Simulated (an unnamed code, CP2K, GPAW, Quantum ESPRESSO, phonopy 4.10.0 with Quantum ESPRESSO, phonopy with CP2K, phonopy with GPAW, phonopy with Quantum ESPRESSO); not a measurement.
## YMo (Pm-3m): frozen phonons in the unit cell

Is this structure of YMo (Pm-3m) stable at the zone centre, and do the programs agree?

Calculated with Quantum ESPRESSO 7.5; DFT PBEsol, scalar-relativistic, plane waves, PseudoDojo norm-conserving pseudopotentials (first level).

The structure was built from a prototype and need not be the compound's stable phase.

## 1. Set-up

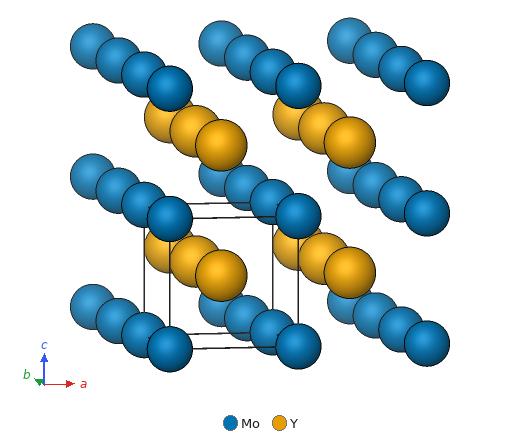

The starting structure, seen slightly off an axis (molybdenum blue, yttrium orange). 2×3×2 cells are drawn. Some periodic images of atoms are drawn too.

## 2. A probe with smearing

A cheap run with smearing and empty bands tells whether the crystal has a gap, which sets the smearing width and the k meshes later on.

This step: DFT PBEsol, scalar-relativistic, plane waves, PAW; PAW set soft_1 (unnamed code).

input.yaml

```yaml
crystal:
  lattice:
    - [3.58745634, 0.0, 0.0]
    - [0.0, 3.58745634, 0.0]
    - [0.0, 0.0, 3.58745634]
  atoms:
    - { symbol: Mo, position: [0.0, 0.0, 0.0] }
    - { symbol: "Y", position: [0.5, 0.5, 0.5] }
kpoints:
  mp_grid: { grid: [6, 6, 6] }
hamiltonian:
  xc: pbesol
  pseudopotentials: { kind: paw, paw: { folder: soft_1 }, xc_functional: pbe }
scf:
  occupations: { method: gaussian, width: 0.1 }
output:
  forces: true
  stress: true
  eigenvalues: true
```

Launch:

```bash
$ dft run input.yaml --threads 4 --pin off --max-ram 9216MiB --backend cpu --events-out ev --progress --plain --runs-dir out
```

Numbers of over 12 decimals in the logs are rounded to 6 here.

The program printed:

```text
Engine: dft, aarch64-unknown-linux-gnu
Pseudopotentials: kind: paw
Pseudopotential: Mo, paw, valence charge 14, recommended cutoff 420 eV (normal), soft_1/Mo.paw
Pseudopotential: Y, paw, valence charge 11, recommended cutoff 420 eV (normal), soft_1/Y.paw
Functional definition: PBEsol
  exchange = pbesol_x
  correlation = pbesol_c
Crystal: 2 atoms, lattice volume = 46.170 Å³
Basis set: ecut = 420 eV, 895 PW (Γ), exchange–correlation on 48×48×48 points (8 copies of the dense FFT grid, shifted against one another)
Bands: 17, of which v1, the nominal top of the filled ones, is band 13 counted from 1 (12 counted from 0)
Symmetry: 48 space group operations
Space group: Pm-3m (ITA 221), of the structure as read, at distance tolerance 3.6e-5 Å
k-points: 20 of 216
Non-local potential: Mo, projectors of the file, l = 0: 3, l = 1: 2, l = 2: 2, l = 3: 1
Non-local potential: Y, projectors of the file, l = 0: 3, l = 1: 2, l = 2: 2, l = 3: 1
[...]
E_ewald      = -2300.799502
  E_core_change = 0.358073  (= ΣΔE_core)
  E_smearing   = -0.028644  (= −TS)
  E_closure    = -0.000000  (closes the sum)
  Σ components = -8691.052035   (vs F -8691.052035, Δ=0.00e0)
--- Forces (eV/Å), atoms counted from 1 ---
  atom   1  Mo    -0.00000000     0.00000000     0.00000000
  atom   2  Y      0.00000000    -0.00000000    -0.00000000
  max |Σ_I F_I| component: 5.15e-29 eV/Å
--- Stress (GPa, compression-positive) ---
       -9.370459      -0.000000       0.000000
        0.000000      -9.370459       0.000000
        0.000000       0.000000      -9.370459
  P = ⅓ Tr σ = -9.3705 GPa (-93.705 kbar)
--- Band table (eV; the first three rows and the last of 20) ---
  k-point 0: bands = [... 9 lower, 10.6317, 10.6317, 13.5018, 13.5018, 13.5018, 16.6503, 16.6503, 19.4078]
  k-point 1: bands = [... 9 lower, 10.8560, 10.9498, 13.4281, 13.4281, 13.6255, 16.0717, 16.7623, 17.8164]
  k-point 2: bands = [... 9 lower, 11.4576, 11.4858, 13.3206, 13.3206, 13.9091, 14.8560, 16.2091, 16.3905]
  k-point 19: bands = [... 9 lower, 12.2308, 12.2308, 12.9653, 12.9653, 12.9653, 15.0230, 15.0230, 18.8526]
[key lines of the parts left out:]
SCF converged after 7 iterations
Free energy (F): -8691.052035 eV
Fermi energy:    13.033877 eV
```

Elapsed: 1.5 s, on 4 threads of Arm Neoverse N1, shared host; peak memory 0.29 GiB; 2.1 s of CPU time.

Worked out from the results:

```yaml
pressure: -9.370 GPa
volume_per_atom: 23.08 Å³
gap_on_the_k_mesh: 0 eV
```

No gap opens on this mesh, so smearing is kept; the start stands at -9.4 GPa.

## 3. The level's own cell, Quantum ESPRESSO PBEsol

A level has its own equilibrium cell, which is sought here; levels that aren't relaxed below take the first one's cell. Plane waves with PseudoDojo NC potentials: the basis doesn't move with the atoms and converges with the cutoff.

This step: DFT PBEsol, scalar-relativistic, plane waves, PseudoDojo norm-conserving pseudopotentials (Quantum ESPRESSO 7.5).

relax.py

```python
import os
import numpy as np
from ase.io import read, write
from ase.calculators.espresso import Espresso, EspressoProfile
from ase.constraints import FixSymmetry
from ase.optimize import BFGS
from ase.filters import FrechetCellFilter

def calculator(label):
    return Espresso(profile=EspressoProfile(command='mpirun -n 4 pw.x -nk 4', pseudo_dir=os.path.abspath('pseudo')), directory=label,
                    pseudopotentials={'Mo': 'Mo.upf', 'Y': 'Y.upf'}, kpts=(12, 12, 12),
                    input_data=dict(ecutwfc=84.0, ecutrho=336.0, occupations='smearing', smearing='fd', degauss=0.00735, conv_thr=1e-10,
                                    mixing_beta=0.7, electron_maxstep=200, tprnfor=True, tstress=True, disk_io='none'))

atoms = read('POSCAR')
atoms.set_constraint(FixSymmetry(atoms, symprec=1e-3))
atoms.calc = calculator('relax')
opt = BFGS(FrechetCellFilter(atoms), trajectory='relax.traj')
if not opt.run(fmax=0.002, steps=80):
    raise RuntimeError('relaxation not converged')
print('cell', atoms.cell.cellpar().round(4), 'volume per atom', round(atoms.get_volume() / len(atoms), 4))
```

POSCAR

```
Mo Y 
 1.0000000000000000
     3.5874563400000001    0.0000000000000000    0.0000000000000000
     0.0000000000000000    3.5874563400000001    0.0000000000000000
     0.0000000000000000    0.0000000000000000    3.5874563400000001
 Mo  Y  
   1   1
Direct
  0.0000000000000000  0.0000000000000000  0.0000000000000000
  0.5000000000000000  0.5000000000000000  0.5000000000000000
```

Launch:

```bash
$ python relax.py
```

The program printed:

```text
[clock times left out]
Step          Energy          fmax
BFGS:    0    -3020.580534        1.304466
BFGS:    1    -3020.645136        1.005877
BFGS:    2    -3020.731625        0.114956
BFGS:    3    -3020.732670        0.007861
BFGS:    4    -3020.732674        0.000341
cell [ 3.4548  3.4548  3.4548 90.     90.     90.    ] volume per atom 20.6167
```

Step by step:

```
step  energy less that of the first step (eV)  volume (Å³)
   1                                   0.0000        46.17
   2                                  -0.0646        44.90
   3                                  -0.1511        40.86
   4                                  -0.1521        41.26
   5                                  -0.1521        41.23
```

```
conventional cell, symmetrised  before  after   change
                         a (Å)   3.587  3.455   -3.7 %
                         b (Å)   3.587  3.455   -3.7 %
                         c (Å)   3.587  3.455   -3.7 %
              volume (Å³/atom)   23.08  20.62  -10.7 %
```

Final coordinates:

```
Mo Y
1.0
     3.45475    0.00000    0.00000
     0.00000    3.45475    0.00000
     0.00000    0.00000    3.45475
Mo Y
1 1
Direct
  0.00000 0.00000 0.00000
  0.50000 0.50000 0.50000
```

Numbers from this step:

```yaml
volume_per_atom: 20.62 Å³
```

The cutoff is raised for this step, since the stress converges more slowly than the forces and a low one would shrink the cell.

## 4. Displaced cells, Quantum ESPRESSO PBEsol (own cell)

At the zone centre all cells move alike, so single atoms of the unit cell are moved, by 0.02 Å along the few directions that symmetry leaves unlike.

forces.py

```python
import os
import numpy as np
from ase.io import read, write
from ase.calculators.espresso import Espresso, EspressoProfile
from glob import glob

def calculator(label):
    return Espresso(profile=EspressoProfile(command='mpirun -n 4 pw.x -nk 4', pseudo_dir=os.path.abspath('pseudo')), directory=label,
                    pseudopotentials={'Mo': 'Mo.upf', 'Y': 'Y.upf'}, kpts=(12, 12, 12),
                    input_data=dict(ecutwfc=72.0, ecutrho=288.0, occupations='smearing', smearing='fd', degauss=0.00735, conv_thr=1e-10,
                                    mixing_beta=0.7, electron_maxstep=200, tprnfor=True, tstress=False, disk_io='none'))

forces = []
for name in sorted(glob('POSCAR-*')):
    atoms = read(name, format='vasp')
    atoms.calc = calculator(name.replace('POSCAR', 'disp'))
    forces.append(atoms.get_forces())
    print(name, 'energy', round(atoms.get_potential_energy(), 6), 'eV  largest force', round(float(abs(forces[-1]).max()), 5), 'eV/A', flush=True)
np.save('forces.npy', np.array(forces))
```

POSCAR

```
Mo Y 
 1.0000000000000000
     3.4547502999999988    0.0000000000000000    0.0000000000000000
     0.0000000000000000    3.4547502999999988    0.0000000000000000
     0.0000000000000000    0.0000000000000000    3.4547502999999988
 Mo  Y  
   1   1
Direct
  0.0000000000000000  0.0000000000000000  0.0000000000000000
  0.5000000000000000  0.5000000000000000  0.5000000000000000
```

displace.py

```python
import phonopy
from phonopy.interface.calculator import read_crystal_structure, write_supercells_with_displacements

cell, info = read_crystal_structure('POSCAR', interface_mode='vasp')
ph = phonopy.Phonopy(cell, supercell_matrix=[1, 1, 1], primitive_matrix='P')
ph.generate_displacements(distance=0.02)
write_supercells_with_displacements('vasp', ph.supercell, ph.supercells_with_displacements)
ph.save('phonopy_disp.yaml')
print(len(ph.supercells_with_displacements), 'displaced supercells of', len(ph.supercell), 'atoms')
```

Launch:

```bash
$ python displace.py
$ python forces.py
```

The program printed:

```text
POSCAR-001 energy -3020.727707 eV  largest force 0.11575 eV/A
POSCAR-002 energy -3020.727707 eV  largest force 0.11575 eV/A
```

The largest force component is 0.12 eV/Å.

## 5. From forces to phonons, Quantum ESPRESSO PBEsol (own cell)

Forces over shifts give the constants, symmetry fills in the rest, and the drift of the forces is removed so that the acoustic modes vanish at Γ.

phonons.py

```python
import numpy as np
import phonopy

ph = phonopy.load('phonopy_disp.yaml', produce_fc=False, is_nac=False)
f = np.load('forces.npy')
ph.forces = f - f.mean(axis=1, keepdims=True)
ph.produce_force_constants()
ph.symmetrize_force_constants()
ph.run_qpoints([[0, 0, 0]])
print('THz', np.round(ph.qpoints.frequencies[0], 3))
ph.set_irreps([0, 0, 0], degeneracy_tolerance=0.05)
ph.show_irreps()
```

Launch:

```bash
$ python phonons.py
```

The program printed:

```text
THz [0.    0.    0.    5.536 5.536 5.536]

-------------------------------
  Irreducible representations
-------------------------------
q-point: [0. 0. 0.]
Point group: m-3m
Point group at q-point: m-3m

Original rotation matrices:

     1         2         3         4         5         6
 --------  --------  --------  --------  --------  --------
  1  0  0  -1  0  0   0 -1  0   0  1  0  -1  0  0   1  0  0
  0  1  0   0 -1  0   1  0  0  -1  0  0   0 -1  0   0  1  0
  0  0  1   0  0 -1   0  0  1   0  0 -1   0  0  1   0  0 -1

     7         8         9        10        11        12
 --------  --------  --------  --------  --------  --------
  0  1  0   0 -1  0   1  0  0  -1  0  0   0 -1  0   0  1  0
 -1  0  0   1  0  0   0 -1  0   0  1  0  -1  0  0   1  0  0
  0  0  1   0  0 -1   0  0 -1   0  0  1   0  0 -1   0  0  1

    13        14        15        16        17        18
 --------  --------  --------  --------  --------  --------
 -1  0  0   1  0  0   0  1  0   0 -1  0   0  0  1   0  0 -1
  0  1  0   0 -1  0   1  0  0  -1  0  0   1  0  0  -1  0  0
  0  0 -1   0  0  1   0  0 -1   0  0  1   0  1  0   0 -1  0

    19        20        21        22        23        24
 --------  --------  --------  --------  --------  --------
  0  0  1   0  0 -1   0  0  1   0  0 -1   0  0  1   0  0 -1
  0 -1  0   0  1  0  -1  0  0   1  0  0   0  1  0   0 -1  0
  1  0  0  -1  0  0   0 -1  0   0  1  0  -1  0  0   1  0  0

    25        26        27        28        29        30
 --------  --------  --------  --------  --------  --------
  0  0 -1   0  0  1   0  0 -1   0  0  1   0  0 -1   0  0  1
  1  0  0  -1  0  0   0 -1  0   0  1  0  -1  0  0   1  0  0
  0 -1  0   0  1  0  -1  0  0   1  0  0   0  1  0   0 -1  0

    31        32        33        34        35        36
 --------  --------  --------  --------  --------  --------
  0  0 -1   0  0  1   0  1  0   0 -1  0   1  0  0  -1  0  0
[...]
37        38        39        40        41        42
 --------  --------  --------  --------  --------  --------
[...]
43        44        45        46        47        48
 --------  --------  --------  --------  --------  --------
[...]
Transformation matrix:

 1.000  0.000  0.000
 0.000  1.000  0.000
 0.000  0.000  1.000

Rotation matrices after transformation matrix:

     E         i        C4        S4       C4^2       sgh
 --------  --------  --------  --------  --------  --------
[...]
C4        S4       C4^2       sgh       C2        sgd
 --------  --------  --------  --------  --------  --------
[...]
C4^2       sgh       C2        sgd       C3        S6
 --------  --------  --------  --------  --------  --------
[...]
C2        sgd       C3        S6        C4        S4
 --------  --------  --------  --------  --------  --------
[...]
C3        S6        C2        sgd       C3        S6
 --------  --------  --------  --------  --------  --------
[...]
C4        S4        C3        S6        C4        S4
 --------  --------  --------  --------  --------  --------
[...]
0  1  0   0 -1  0   0  0  1   0  0 -1   0  0  1   0  0 -1
  1  0  0  -1  0  0   1  0  0  -1  0  0   0 -1  0   0  1  0

    C3        S6        C2        sgd       C3        S6
 --------  --------  --------  --------  --------  --------
  0 -1  0   0  1  0  -1  0  0   1  0  0   0 -1  0   0  1  0
  0  0  1   0  0 -1   0  0  1   0  0 -1   0  0 -1   0  0  1
 -1  0  0   1  0  0   0  1  0   0 -1  0   1  0  0  -1  0  0

    C2        sgd       C3        S6        C4        S4
 --------  --------  --------  --------  --------  --------
 -1  0  0   1  0  0   0  1  0   0 -1  0   1  0  0  -1  0  0
  0  0 -1   0  0  1   0  0 -1   0  0  1   0  0 -1   0  0  1
  0 -1  0   0  1  0  -1  0  0   1  0  0   0  1  0   0 -1  0

Character table:

  1 (   0.000): T1u
    ( 3,   0.0) ( 3, 180.0) ( 1,   0.0) ( 1, 180.0) ( 1, 180.0) ( 1,   0.0)
    ( 1,   0.0) ( 1, 180.0) ( 1, 180.0) ( 1,   0.0) ( 1, 180.0) ( 1,   0.0)
    ( 1, 180.0) ( 1,   0.0) ( 1, 180.0) ( 1,   0.0) ( 0,   0.0) ( 0,   0.0)
    ( 1, 180.0) ( 1,   0.0) ( 0,   0.0) ( 0,   0.0) ( 1,   0.0) ( 1, 180.0)
    ( 0,   0.0) ( 0,   0.0) ( 1, 180.0) ( 1,   0.0) ( 0,   0.0) ( 0,   0.0)
    ( 1,   0.0) ( 1, 180.0) ( 0,   0.0) ( 0,   0.0) ( 1,   0.0) ( 1, 180.0)
    ( 0,   0.0) ( 0,   0.0) ( 1, 180.0) ( 1,   0.0) ( 0,   0.0) ( 0,   0.0)
    ( 1, 180.0) ( 1,   0.0) ( 0,   0.0) ( 0,   0.0) ( 1,   0.0) ( 1, 180.0)

  4 (   5.536): T1u
    ( 3,   0.0) ( 3, 180.0) ( 1,   0.0) ( 1, 180.0) ( 1, 180.0) ( 1,   0.0)
    ( 1,   0.0) ( 1, 180.0) ( 1, 180.0) ( 1,   0.0) ( 1, 180.0) ( 1,   0.0)
    ( 1, 180.0) ( 1,   0.0) ( 1, 180.0) ( 1,   0.0) ( 0,   0.0) ( 0,   0.0)
    ( 1, 180.0) ( 1,   0.0) ( 0,   0.0) ( 0,   0.0) ( 1,   0.0) ( 1, 180.0)
    ( 0,   0.0) ( 0,   0.0) ( 1, 180.0) ( 1,   0.0) ( 0,   0.0) ( 0,   0.0)
    ( 1,   0.0) ( 1, 180.0) ( 0,   0.0) ( 0,   0.0) ( 1,   0.0) ( 1, 180.0)
    ( 0,   0.0) ( 0,   0.0) ( 1, 180.0) ( 1,   0.0) ( 0,   0.0) ( 0,   0.0)
    ( 1, 180.0) ( 1,   0.0) ( 0,   0.0) ( 0,   0.0) ( 1,   0.0) ( 1, 180.0)
```

Worked out from the results:

```
highest optical zone-centre mode (no LO-TO term) : 184.7 cm⁻¹
lowest optical zone-centre mode                  : 184.7 cm⁻¹
```

No LO-TO term; unit eigenvectors of the mass-weighted matrix. The modes at Γ (shares of kinetic energy by element, %):

```
mode  frequency (cm⁻¹)  symmetry  Mo %  Y %
   1               0.0       T1u    52   48
   2               0.0       T1u    52   48
   3               0.0       T1u    52   48
   4             184.7       T1u    48   52
   5             184.7       T1u    48   52
   6             184.7       T1u    48   52
```

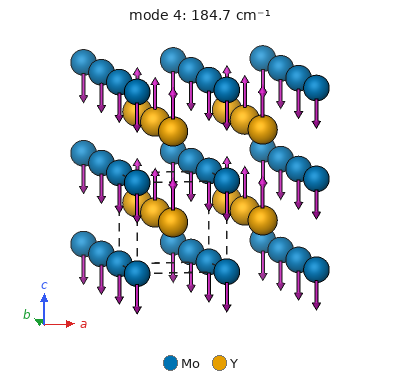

Displacement patterns of mode 4 at Γ; arrows are exaggerated. 2×3×2 cells are drawn. Some periodic images of atoms are drawn too.

The lowest optical mode at Γ lies at 185 cm⁻¹.

## 6. Relaxing the cell, GPAW LDA

A level has its own equilibrium cell, which is sought here; levels that aren't relaxed below take the first one's cell. Plane waves don't move with the atoms and converge with the cutoff; the PAW setups add fixed atomic parts.

This step: DFT LDA, scalar-relativistic, plane waves, GPAW PAW setups (GPAW 26.7.0).

relax.py

```python
import os
import numpy as np
from ase.io import read, write
from gpaw import GPAW, PW, FermiDirac
from ase.constraints import FixSymmetry
from ase.optimize import BFGS
from ase.filters import FrechetCellFilter

def calculator(label):
    return GPAW(mode=PW(650), xc='LDA', kpts={'size': (12, 12, 12), 'gamma': True}, occupations=FermiDirac(0.1),
                convergence={'forces': 1e-4, 'density': 1e-7}, maxiter=200, txt=label + '.txt')

atoms = read('POSCAR')
atoms.set_constraint(FixSymmetry(atoms, symprec=1e-3))
atoms.calc = calculator('relax')
opt = BFGS(FrechetCellFilter(atoms), trajectory='relax.traj')
if not opt.run(fmax=0.002, steps=80):
    raise RuntimeError('relaxation not converged')
print('cell', atoms.cell.cellpar().round(4), 'volume per atom', round(atoms.get_volume() / len(atoms), 4))
```

POSCAR is that of step 4.

Launch:

```bash
$ mpirun -n 4 gpaw python relax.py
```

The program printed:

```text
[clock times left out]
Step          Energy          fmax
BFGS:    0      -16.533532        0.452082
BFGS:    1      -16.541014        0.332388
BFGS:    2      -16.549430        0.009707
BFGS:    3      -16.549451        0.000193
cell [ 3.4137  3.4137  3.4137 90.     90.     90.    ] volume per atom 19.8912
cell [ 3.4137  3.4137  3.4137 90.     90.     90.    ] volume per atom 19.8912
cell [ 3.4137  3.4137  3.4137 90.     90.     90.    ] volume per atom 19.8912
cell [ 3.4137  3.4137  3.4137 90.     90.     90.    ] volume per atom 19.8912
```

Relaxation path:

```
step  energy less that of the first step (eV)  volume (Å³)
   1                                   0.0000        41.23
   2                                  -0.0075        40.84
   3                                  -0.0159        39.75
   4                                  -0.0159        39.78
```

```
conventional cell, symmetrised  before  after  change
                         a (Å)   3.455  3.414  -1.2 %
                         b (Å)   3.455  3.414  -1.2 %
                         c (Å)   3.455  3.414  -1.2 %
              volume (Å³/atom)   20.62  19.89  -3.5 %
```

The relaxed structure:

```xyz
2
Lattice="3.4137 0.0000 0.0000 0.0000 3.4137 0.0000 0.0000 0.0000 3.4137" Properties=species:S:1:pos:R:3 pbc="T T T"
Mo    0.0000    0.0000    0.0000
Y     1.7069    1.7069    1.7069
```

Numbers from this step:

* volume per atom: 19.89 Å³

Its volume is 3.5 % below that of the first level. The cutoff is raised for this step, since the stress converges more slowly than the forces and a low one would shrink the cell.

## 7. Displaced cells, GPAW LDA (own cell)

forces.py

```python
import os
import numpy as np
from ase.io import read, write
from gpaw import GPAW, PW, FermiDirac
from glob import glob
from ase.parallel import parprint, world

def calculator(label):
    return GPAW(mode=PW(500), xc='LDA', kpts={'size': (12, 12, 12), 'gamma': True}, occupations=FermiDirac(0.1),
                convergence={'forces': 1e-4, 'density': 1e-7}, maxiter=200, txt=label + '.txt')

forces = []
for name in sorted(glob('POSCAR-*')):
    atoms = read(name, format='vasp')
    atoms.calc = calculator(name.replace('POSCAR', 'disp'))
    forces.append(atoms.get_forces())
    parprint(name, 'energy', round(atoms.get_potential_energy(), 6), 'eV  largest force', round(float(abs(forces[-1]).max()), 5), 'eV/A', flush=True)
if world.rank == 0:
    np.save('forces.npy', np.array(forces))
```

POSCAR

```
Mo Y 
 1.0000000000000000
     3.4137390999999999    0.0000000000000000    0.0000000000000000
     0.0000000000000000    3.4137390999999999    0.0000000000000000
     0.0000000000000000    0.0000000000000000    3.4137390999999999
 Mo  Y  
   1   1
Direct
  0.0000000000000000  0.0000000000000000  0.0000000000000000
  0.4999999999999999  0.4999999999999999  0.4999999999999999
```

displace.py is that of step 4.

Launch:

```bash
$ python displace.py
$ mpirun -n 4 gpaw python forces.py
```

The program printed:

```text
POSCAR-001 energy -16.474051 eV  largest force 0.11723 eV/A
POSCAR-002 energy -16.474052 eV  largest force 0.11723 eV/A
```

Worked out from the results:

```
net force left over, by displaced cell : 0, 0 eV/Å
```

The largest force component is 0.12 eV/Å.

(Continued in part 2 of 2.)

[Host names and launcher messages were left out of these logs when they were recorded.]

[Logs are printed without paths, hosts, clocks, repeated set-up lines and the standing remarks that a program may print on its own settings, such as how far it seeks lower states.]

[Hosts, paths, dates, database ids (printed as entryN), source tags and the programs' standing remarks are cut or masked in the printed files.]
